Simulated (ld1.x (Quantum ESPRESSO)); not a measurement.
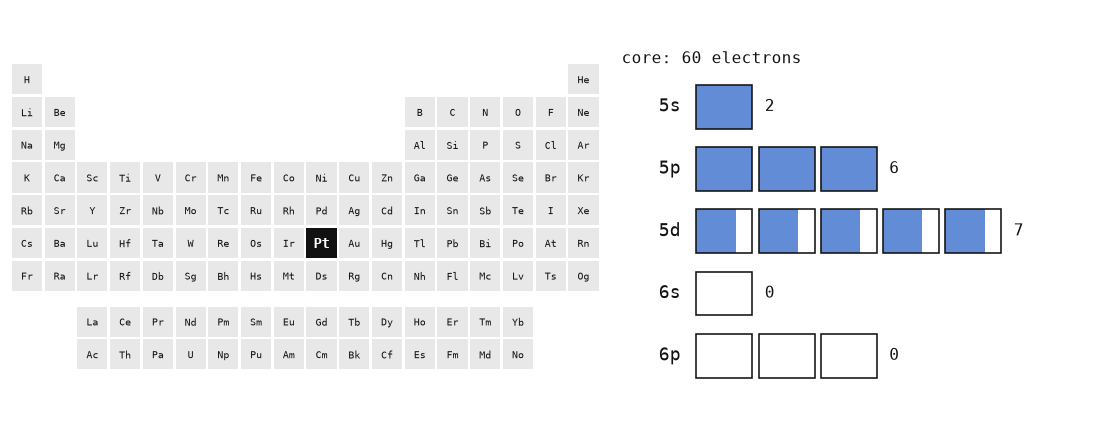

Left, the place of platinum in the periodic table; right, the valence shells of the reference configuration: a box for each of the 2l + 1 orbitals, shaded by the share of the shell that is filled, with the electron count at the right.

## Pseudopotential generation: Pt (part 1 of 2)

System: platinum (Pt, Z = 78), core [Kr] 4d10 4f14, reference valence 5s2 5p6 5d7 6s0 6p0 (an ion of charge +3), valence charge 18.
Method: PAW potential, PBE, scalar-relativistic, made with ld1.x (Quantum ESPRESSO) 7.5.

**Input file**
```
 &input
   title='Pt', zed=78., rel=1, dft='PBE', iswitch=3,
   config='[Xe] 4f14 5d7 6s0 6p0',
   nld=3, rlderiv=2.55, eminld=-12.0, emaxld=5.0, deld=0.04
 /
 &inputp
   pseudotype=3, lpaw=.true., tm=.true., lloc=-1, rcloc=1.14,
   nlcc=.true., new_core_ps=.true.,
   which_augfun='PSQ', rmatch_augfun_nc=.true.,
   file_pseudopw='Pt.UPF', file_wfcaegen='ae.wfc', file_wfcncgen='nc.wfc', file_beta='beta', file_chi='chi', file_wfcusgen='us.wfc'
 /
6
5S  1  0   2.00   0.00  1.26  1.52  0.0
6S  2  0   0.00   0.00  1.26  1.52  0.0
5P  2  1   6.00   0.00  1.94  2.34  0.0
6P  3  1   0.00   0.00  1.94  2.34  0.0
5D  3  2   7.00   0.00  2.14  2.24  0.0
5D  3  2   0.00  -2.35  2.14  2.24  0.0
 &test
   configts(1)='5s2 5p6 5d7 6s0 6p0'
 /
```

**Input of the test run**
```
 &input
   title='Pt', zed=78., rel=1, dft='PBE', iswitch=2,
   config='[Xe] 4f14 5d7 6s0 6p0'
 /
 &test
   file_pseudo='Pt.UPF', nconf=8,
   configts(1)='5s2 5p6 5d7 6s0 6p0',
   configts(2)='5s2 5p6 5d9 6s1 6p0',
   configts(3)='5s2 5p6 5d9 6s0 6p0',
   configts(4)='5s2 5p6 5d8 6s0 6p0',
   configts(5)='5s2 5p6 5d9 6s0.5 6p0',
   configts(6)='5s2 5p6 5d6 6s0 6p0',
   configts(7)='5s2 5p6 5d8 6s1 6p1',
   configts(8)='5s2 5p5 5d9 6s1 6p0'
 /
```

Hardware: 1 CPU thread, shared host.

Run as:
```bash
ld1.x < Pt.in > Pt.out
```

**The program's output**
```
     Program LD1 v.7.5
     --------------------------- All-electron run ----------------------------

     Pt
     scalar relativistic calculation

     atomic number is 78.00
     dft =PBE   lsd =0 sic =0 latt =0  beta=0.20 tr2=1.0E-14
     Exchange-correlation= PBE
                           (   1   4   3   4   0   0   0)
     mesh =1277 r(mesh) =  98.81913 a.u. xmin = -7.00 dx = 0.01250
     1 Ry =  13.60569312 eV, c = 137.03599908

     n l     nl                  e(Ry)          e(Ha)          e(eV)
     1 0     1S 1( 2.00)     -5767.8010     -2883.9005    -78474.9301
     2 0     2S 1( 2.00)     -1015.3939      -507.6969    -13815.1372
     2 1     2P 1( 6.00)      -880.2008      -440.1004    -11975.7422
     3 0     3S 1( 2.00)      -240.5101      -120.2550     -3272.3064
     3 1     3P 1( 6.00)      -201.1478      -100.5739     -2736.7556
     4 0     4S 1( 2.00)       -53.7343       -26.8672      -731.0924
     4 1     4P 1( 6.00)       -40.8284       -20.4142      -555.4988
     3 2     3D 1(10.00)      -158.5065       -79.2532     -2156.5906
     5 0     5S 1( 2.00)       -10.0720        -5.0360      -137.0365
     5 1     5P 1( 6.00)        -6.6772        -3.3386       -90.8477
     4 2     4D 1(10.00)       -25.1655       -12.5827      -342.3936
     4 3     4F 1(14.00)        -7.7620        -3.8810      -105.6075
     5 2     5D 1( 7.00)        -2.8492        -1.4246       -38.7647
     6 0     6S 1( 0.00)        -2.3784        -1.1892       -32.3603
     6 1     6P 1( 0.00)        -1.7011        -0.8505       -23.1445

     final scf error:  2.6E-15 reached in  33 iterations

     Etot =  -36822.529665 Ry,  -18411.264833 Ha, -500996.038641 eV

     Ekin =   41079.024980 Ry,   20539.512490 Ha,  558908.607670 eV
     Encl =  -91322.448432 Ry,  -45661.224216 Ha,-1242505.208600 eV
     Eh   =   14127.016840 Ry,    7063.508420 Ha,  192207.855869 eV
     Exc  =    -706.123054 Ry,    -353.061527 Ha,   -9607.293579 eV

     normalization and overlap integrals

     s(1S/1S) =  1.000000  <r> =   0.0171  <r2> =    0.0004  r(max) =   0.0106
     s(2S/2S) =  1.000000  <r> =   0.0723  <r2> =    0.0062  r(max) =   0.0612
     s(2P/2P) =  1.000000  <r> =   0.0652  <r2> =    0.0052  r(max) =   0.0507
     s(3S/3S) =  1.000000  <r> =   0.1871  <r2> =    0.0400  r(max) =   0.1726
     s(3P/3P) =  1.000000  <r> =   0.1882  <r2> =    0.0411  r(max) =   0.1726
     s(4S/4S) =  1.000000  <r> =   0.4150  <r2> =    0.1944  r(max) =   0.3890
     s(4P/4P) =  1.000000  <r> =   0.4419  <r2> =    0.2219  r(max) =   0.4089
     s(3D/3D) =  1.000000  <r> =   0.1704  <r2> =    0.0340  r(max) =   0.1396
     s(5S/5S) =  1.000000  <r> =   0.9490  <r2> =    1.0099  r(max) =   0.8657
     s(5P/5P) =  1.000000  <r> =   1.0925  <r2> =    1.3471  r(max) =   0.9810
     s(4D/4D) =  1.000000  <r> =   0.4682  <r2> =    0.2534  r(max) =   0.4193
     s(4F/4F) =  1.000000  <r> =   0.5156  <r2> =    0.3237  r(max) =   0.3842
     s(5D/5D) =  1.000000  <r> =   1.4869  <r2> =    2.5578  r(max) =   1.2285
     s(6S/6S) =  1.000000  <r> =   2.3362  <r2> =    6.0918  r(max) =   2.1028
     s(6P/6P) =  1.000000  <r> =   2.8509  <r2> =    9.0713  r(max) =   2.5684

     ------------------------ End of All-electron run ------------------------

     --------------------- Generating PAW atomic setup --------------------

      Generating local potential from pseudized AE potential:
      Matching radius rcloc =   1.1400

      Local pseudo, rcloc= 1.154 Estimated cut-off energy=    18.15 Ry

      Computing core charge for nlcc:

       r > 0.75 : true rho core
      Core charge pseudized with two Bessel functions
      Integrated core pseudo-charge :  31.54
      Wfc-us  5S rcutus= 1.519  Estimated cut-off energy=    24.13 Ry
      Wfc-us  6S rcutus= 1.519  Estimated cut-off energy=    48.69 Ry
      Wfc-us  5P rcutus= 2.324  Estimated cut-off energy=    16.89 Ry
      Wfc-us  6P rcutus= 2.324  Estimated cut-off energy=    13.39 Ry
      Wfc-us  5D rcutus= 2.267  Estimated cut-off energy=    23.42 Ry
      Wfc-us  5D rcutus= 2.267  Estimated cut-off energy=    30.13 Ry

     Required augmentation: PSQ   radius:    2.340000

     Q pseudized with Bessel functions
     Expected ecutrho=     228.8939 due to l1=  0   l2=  2

     Estimated PAW energy = -911.835297 Ryd

     The PAW screened D coefficients
    28.41104    16.34315     0.00000     0.00000     0.00000     0.00000
    16.34315     9.22726     0.00000     0.00000     0.00000     0.00000
     0.00000     0.00000    -3.87047    -1.53193     0.00000     0.00000
     0.00000     0.00000    -1.53193     0.53403     0.00000     0.00000
     0.00000     0.00000     0.00000     0.00000    -0.79661    -0.34002
     0.00000     0.00000     0.00000     0.00000    -0.34002    -0.13239

     The PAW descreened D coefficients (US)
     3.47791     0.19875     0.00000     0.00000     0.00000     0.00000
     0.19875    -0.56574     0.00000     0.00000     0.00000     0.00000
     0.00000     0.00000    11.16264     5.10246     0.00000     0.00000
     0.00000     0.00000     5.10246     2.64805     0.00000     0.00000
     0.00000     0.00000     0.00000     0.00000     7.27635     4.02319
     0.00000     0.00000     0.00000     0.00000     4.02319     2.22971

     ------------------- End of pseudopotential generation -------------------

     --------------------------- All-electron run ----------------------------

     Pt
     scalar relativistic calculation

     atomic number is 78.00
     dft = SLA  PW   PBX  PBC   lsd =0 sic =0 latt =0  beta=0.20 tr2=1.0E-14
     Exchange-correlation=  SLA  PW   PBX  PBC
                           (   1   4   3   4   0   0   0)
     mesh =1277 r(mesh) =  98.81913 a.u. xmin = -7.00 dx = 0.01250
     1 Ry =  13.60569312 eV, c = 137.03599908

     n l     nl                  e(Ry)          e(Ha)          e(eV)
     1 0     1S 1( 2.00)     -5767.8010     -2883.9005    -78474.9301
     2 0     2S 1( 2.00)     -1015.3939      -507.6969    -13815.1372
     2 1     2P 1( 6.00)      -880.2008      -440.1004    -11975.7422
     3 0     3S 1( 2.00)      -240.5101      -120.2550     -3272.3064
     3 1     3P 1( 6.00)      -201.1478      -100.5739     -2736.7556
     4 0     4S 1( 2.00)       -53.7343       -26.8672      -731.0924
     4 1     4P 1( 6.00)       -40.8284       -20.4142      -555.4988
     3 2     3D 1(10.00)      -158.5065       -79.2532     -2156.5906
     5 0     5S 1( 2.00)       -10.0720        -5.0360      -137.0365
     5 1     5P 1( 6.00)        -6.6772        -3.3386       -90.8477
     4 2     4D 1(10.00)       -25.1655       -12.5827      -342.3936
     4 3     4F 1(14.00)        -7.7620        -3.8810      -105.6075
     5 2     5D 1( 7.00)        -2.8492        -1.4246       -38.7647
     6 0     6S 1( 0.00)        -2.3784        -1.1892       -32.3603
     6 1     6P 1( 0.00)        -1.7011        -0.8505       -23.1445

     final scf error:  2.6E-15 reached in  33 iterations

     Etot =  -36822.529665 Ry,  -18411.264833 Ha, -500996.038641 eV

     Ekin =   41079.024980 Ry,   20539.512490 Ha,  558908.607670 eV
     Encl =  -91322.448432 Ry,  -45661.224216 Ha,-1242505.208600 eV
     Eh   =   14127.016840 Ry,    7063.508420 Ha,  192207.855869 eV
     Exc  =    -706.123054 Ry,    -353.061527 Ha,   -9607.293579 eV

     normalization and overlap integrals

     s(1S/1S) =  1.000000  <r> =   0.0171  <r2> =    0.0004  r(max) =   0.0106
     s(2S/2S) =  1.000000  <r> =   0.0723  <r2> =    0.0062  r(max) =   0.0612
     s(2P/2P) =  1.000000  <r> =   0.0652  <r2> =    0.0052  r(max) =   0.0507
     s(3S/3S) =  1.000000  <r> =   0.1871  <r2> =    0.0400  r(max) =   0.1726
     s(3P/3P) =  1.000000  <r> =   0.1882  <r2> =    0.0411  r(max) =   0.1726
     s(4S/4S) =  1.000000  <r> =   0.4150  <r2> =    0.1944  r(max) =   0.3890
     s(4P/4P) =  1.000000  <r> =   0.4419  <r2> =    0.2219  r(max) =   0.4089
     s(3D/3D) =  1.000000  <r> =   0.1704  <r2> =    0.0340  r(max) =   0.1396
     s(5S/5S) =  1.000000  <r> =   0.9490  <r2> =    1.0099  r(max) =   0.8657
     s(5P/5P) =  1.000000  <r> =   1.0925  <r2> =    1.3471  r(max) =   0.9810
     s(4D/4D) =  1.000000  <r> =   0.4682  <r2> =    0.2534  r(max) =   0.4193
     s(4F/4F) =  1.000000  <r> =   0.5156  <r2> =    0.3237  r(max) =   0.3842
     s(5D/5D) =  1.000000  <r> =   1.4869  <r2> =    2.5578  r(max) =   1.2285
     s(6S/6S) =  1.000000  <r> =   2.3362  <r2> =    6.0918  r(max) =   2.1028
     s(6P/6P) =  1.000000  <r> =   2.8509  <r2> =    9.0713  r(max) =   2.5684

     ------------------------ End of All-electron run ------------------------

     Computing logarithmic derivative in   2.55247

       Warning: n=3, l=1 expected 1 nodes, found 0
       Setting wfc to zero for this iteration
       (This warning will only be printed once per wavefunction)

     Computing logarithmic derivative in   2.55247
     Computing the partial wave expansion
     R is outside the sphere for l=    0 j= 0.00
     R is outside the sphere for l=    0 j= 0.00
     R is outside the sphere for l=    1 j= 0.00
     R is outside the sphere for l=    1 j= 0.00
     R is outside the sphere for l=    2 j= 0.00
     R is outside the sphere for l=    2 j= 0.00

     ---------------------- Testing the pseudopotential ----------------------

     Pt
     scalar relativistic calculation

     atomic number is 78.00   valence charge is 18.00
     dft = SLA  PW   PBX  PBC   lsd =0 sic =0 latt =0  beta=0.20 tr2=1.0E-14
     mesh =1277 r(mesh) =  98.81913 xmin = -7.00 dx = 0.01250

     n l     nl             e AE (Ry)        e PS (Ry)    De AE-PS (Ry)
     1 0     5S   1( 2.00)      -10.07200      -10.07199       -0.00001
     2 1     5P   1( 6.00)       -6.67718       -6.67718       -0.00000
     3 2     5D   1( 7.00)       -2.84915       -2.84915        0.00000
     2 0     6S   1( 0.00)       -2.37844       -2.37843       -0.00001
     3 1     6P   1( 0.00)       -1.70109       -0.77265       -0.92844  !

     eps = 7.7E-15  iter =  3

     Etot =  -36822.529665 Ry,  -18411.264833 Ha, -500996.038641 eV
     Etotps =  -911.835288 Ry,    -455.917644 Ha,  -12406.151101 eV

     Ekin =     406.293979 Ry,     203.146989 Ha,    5527.911194 eV
     Encl =    -774.256485 Ry,    -387.128243 Ha,  -10534.296134 eV
     Ehrt =     162.250275 Ry,      81.125137 Ha,    2207.527448 eV
     Ecxc =    -706.123056 Ry,    -353.061528 Ha,   -9607.293609 eV
     (Ecc =    -139.533652 Ry,     -69.766826 Ha,   -1898.452045 eV)

     ---------------------- End of pseudopotential test ----------------------
```

**Output of the test run (extracts)**
```
     ---------------------- Testing the pseudopotential ----------------------

     Pt
     scalar relativistic calculation

     atomic number is 78.00   valence charge is 18.00
     dft =SLA  PW   PBX  PBC   lsd =0 sic =0 latt =0  beta=0.20 tr2=1.0E-14
     mesh =1277 r(mesh) =  98.81913 xmin = -7.00 dx = 0.01250

     n l     nl             e AE (Ry)        e PS (Ry)    De AE-PS (Ry)
     1 0     5S   1( 2.00)      -10.07200      -10.07199       -0.00001
     2 1     5P   1( 6.00)       -6.67718       -6.67718       -0.00000
     3 2     5D   1( 7.00)       -2.84915       -2.84915        0.00000
     2 0     6S   1( 0.00)       -2.37844       -2.37843       -0.00001
     3 1     6P   1( 0.00)       -1.70109       -0.77265       -0.92844  !

     eps = 7.7E-15  iter =  3

     Etot =  -36822.529665 Ry,  -18411.264833 Ha, -500996.038641 eV
     Etotps =  -911.835288 Ry,    -455.917644 Ha,  -12406.151101 eV

     Ekin =     406.293979 Ry,     203.146989 Ha,    5527.911194 eV
     Encl =    -774.256485 Ry,    -387.128243 Ha,  -10534.296134 eV
     Ehrt =     162.250275 Ry,      81.125137 Ha,    2207.527448 eV
     Ecxc =    -706.123056 Ry,    -353.061528 Ha,   -9607.293609 eV
     (Ecc =    -139.533652 Ry,     -69.766826 Ha,   -1898.452045 eV)

     ---------------------- End of pseudopotential test ----------------------

     ---------------------- Testing the pseudopotential ----------------------

     Pt
     scalar relativistic calculation

     atomic number is 78.00   valence charge is 18.00
     dft =SLA  PW   PBX  PBC   lsd =0 sic =0 latt =0  beta=0.20 tr2=1.0E-14
     mesh =1277 r(mesh) =  98.81913 xmin = -7.00 dx = 0.01250

     n l     nl             e AE (Ry)        e PS (Ry)    De AE-PS (Ry)
     1 0     5S   1( 2.00)       -7.48353       -7.48067       -0.00286
     2 1     5P   1( 6.00)       -4.11726       -4.11543       -0.00184
     3 2     5D   1( 9.00)       -0.45135       -0.45002       -0.00134
     2 0     6S   1( 1.00)       -0.41593       -0.41659        0.00066
     3 1     6P   1( 0.00)       -0.06177       -0.06177        0.00000

     eps = 5.6E-15  iter = 24

     Etot =  -36827.040744 Ry,  -18413.520372 Ha, -501057.414987 eV
     Etotps =  -916.345067 Ry,    -458.172534 Ha,  -12467.509777 eV
     dEtot_ae =      -4.511078 Ry
     dEtot_ps =      -4.509779 Ry,   Delta E=      -0.001299 Ry

     Ekin =     411.866021 Ry,     205.933011 Ha,    5603.722692 eV
     Encl =    -823.299656 Ry,    -411.649828 Ha,  -11201.562462 eV
     Ehrt =     203.473569 Ry,     101.736784 Ha,    2768.398936 eV
     Ecxc =    -708.385001 Ry,    -354.192501 Ha,   -9638.068942 eV
     (Ecc =    -139.533652 Ry,     -69.766826 Ha,   -1898.452045 eV)

     ---------------------- End of pseudopotential test ----------------------

     ---------------------- Testing the pseudopotential ----------------------

     Pt
     scalar relativistic calculation

     atomic number is 78.00   valence charge is 18.00
     dft =SLA  PW   PBX  PBC   lsd =0 sic =0 latt =0  beta=0.20 tr2=1.0E-14
     mesh =1277 r(mesh) =  98.81913 xmin = -7.00 dx = 0.01250

     n l     nl             e AE (Ry)        e PS (Ry)    De AE-PS (Ry)
     1 0     5S   1( 2.00)       -8.08868       -8.08477       -0.00391
     2 1     5P   1( 6.00)       -4.72626       -4.72370       -0.00257
     3 2     5D   1( 9.00)       -1.05131       -1.04947       -0.00185
     2 0     6S   1( 0.00)       -0.94666       -0.94738        0.00072
     3 1     6P   1( 0.00)       -0.48931       -0.48931        0.00000

     eps = 2.7E-15  iter = 17

     Etot =  -36826.365005 Ry,  -18413.182502 Ha, -501048.221089 eV
     Etotps =  -915.668355 Ry,    -457.834178 Ha,  -12458.302641 eV
     dEtot_ae =      -3.835339 Ry
     dEtot_ps =      -3.833067 Ry,   Delta E=      -0.002272 Ry

     Ekin =     411.281185 Ry,     205.640592 Ha,    5595.765584 eV
     Encl =    -811.789377 Ry,    -405.894688 Ha,  -11044.957138 eV
     Ehrt =     192.846172 Ry,      96.423086 Ha,    2623.805838 eV
     Ecxc =    -708.006335 Ry,    -354.003168 Ha,   -9632.916925 eV
     (Ecc =    -139.533652 Ry,     -69.766826 Ha,   -1898.452045 eV)

     ---------------------- End of pseudopotential test ----------------------

     ---------------------- Testing the pseudopotential ----------------------

     Pt
     scalar relativistic calculation

     atomic number is 78.00   valence charge is 18.00
     dft =SLA  PW   PBX  PBC   lsd =0 sic =0 latt =0  beta=0.20 tr2=1.0E-14
     mesh =1277 r(mesh) =  98.81913 xmin = -7.00 dx = 0.01250

     n l     nl             e AE (Ry)        e PS (Ry)    De AE-PS (Ry)
     1 0     5S   1( 2.00)       -9.02316       -9.01953       -0.00364
     2 1     5P   1( 6.00)       -5.64791       -5.64524       -0.00268
     3 2     5D   1( 8.00)       -1.90197       -1.90023       -0.00174
     2 0     6S   1( 0.00)       -1.62679       -1.62697        0.00018
     3 1     6P   1( 0.00)       -1.05468       -1.05468        0.00000

     eps = 5.9E-15  iter = 17

     Etot =  -36824.897554 Ry,  -18412.448777 Ha, -501028.255408 eV
     Etotps =  -914.202626 Ry,    -457.101313 Ha,  -12438.360382 eV
     dEtot_ae =      -2.367889 Ry
     dEtot_ps =      -2.367338 Ry,   Delta E=      -0.000550 Ry

     Ekin =     409.602733 Ry,     204.801367 Ha,    5572.929089 eV
     Encl =    -794.611964 Ry,    -397.305982 Ha,  -10811.246533 eV
     Ehrt =     177.961492 Ry,      88.980746 Ha,    2421.289446 eV
     Ecxc =    -707.154887 Ry,    -353.577443 Ha,   -9621.332383 eV
     (Ecc =    -139.533652 Ry,     -69.766826 Ha,   -1898.452045 eV)

     ---------------------- End of pseudopotential test ----------------------

     ---------------------- Testing the pseudopotential ----------------------

     Pt
     scalar relativistic calculation

     atomic number is 78.00   valence charge is 18.00
     dft =SLA  PW   PBX  PBC   lsd =0 sic =0 latt =0  beta=0.20 tr2=1.0E-14
     mesh =1277 r(mesh) =  98.81913 xmin = -7.00 dx = 0.01250

     n l     nl             e AE (Ry)        e PS (Ry)    De AE-PS (Ry)
     1 0     5S   1( 2.00)       -7.77463       -7.77125       -0.00337
     2 1     5P   1( 6.00)       -4.41039       -4.40821       -0.00219
     3 2     5D   1( 9.00)       -0.74113       -0.73956       -0.00157
     2 0     6S   1( 0.50)       -0.67339       -0.67409        0.00071
     3 1     6P   1( 0.00)       -0.26378       -0.26378        0.00000

     eps = 6.9E-15  iter = 17

     Etot =  -36826.769265 Ry,  -18413.384633 Ha, -501053.721335 eV
     Etotps =  -916.073127 Ry,    -458.036564 Ha,  -12463.809845 eV
     dEtot_ae =      -4.239600 Ry
     dEtot_ps =      -4.237840 Ry,   Delta E=      -0.001760 Ry

     Ekin =     411.655308 Ry,     205.827654 Ha,    5600.855798 eV
     Encl =    -817.807051 Ry,    -408.903525 Ha,  -11126.831764 eV
     Ehrt =     198.281670 Ry,      99.140835 Ha,    2697.759552 eV
     Ecxc =    -708.203055 Ry,    -354.101527 Ha,   -9635.593432 eV
     (Ecc =    -139.533652 Ry,     -69.766826 Ha,   -1898.452045 eV)

     ---------------------- End of pseudopotential test ----------------------

     ---------------------- Testing the pseudopotential ----------------------

     Pt
     scalar relativistic calculation

     atomic number is 78.00   valence charge is 18.00
     dft =SLA  PW   PBX  PBC   lsd =0 sic =0 latt =0  beta=0.20 tr2=1.0E-14
     mesh =1277 r(mesh) =  98.81913 xmin = -7.00 dx = 0.01250

     n l     nl             e AE (Ry)        e PS (Ry)    De AE-PS (Ry)
     1 0     5S   1( 2.00)      -11.21341      -11.22110        0.00769  !
     2 1     5P   1( 6.00)       -7.79279       -7.79893        0.00614  !
     3 2     5D   1( 6.00)       -3.87548       -3.87934        0.00386
     2 0     6S   1( 0.00)       -3.18993       -3.19026        0.00033
     3 1     6P   1( 0.00)       -2.41356       -2.41607        0.00251

     eps = 7.8E-15  iter = 13

     Etot =  -36819.174261 Ry,  -18409.587130 Ha, -500950.386034 eV
     Etotps =  -908.477274 Ry,    -454.238637 Ha,  -12360.462998 eV
     dEtot_ae =       3.355405 Ry
     dEtot_ps =       3.358014 Ry,   Delta E=      -0.002609 Ry

     Ekin =     401.109550 Ry,     200.554775 Ha,    5457.373449 eV
     Encl =    -750.850717 Ry,    -375.425359 Ha,  -10215.844442 eV
     Ehrt =     146.195412 Ry,      73.097706 Ha,    1989.089908 eV
     Ecxc =    -704.931518 Ry,    -352.465759 Ha,   -9591.081913 eV
     (Ecc =    -139.533652 Ry,     -69.766826 Ha,   -1898.452045 eV)

     ---------------------- End of pseudopotential test ----------------------
```

(Continued in part 2.) Outcome of the run: generated, but the overlap operator is not positive, so unusable; ld1.x warns of wrong node counts.

Timing: the run behind this took 3 s of wall time on one thread (processor not recorded).
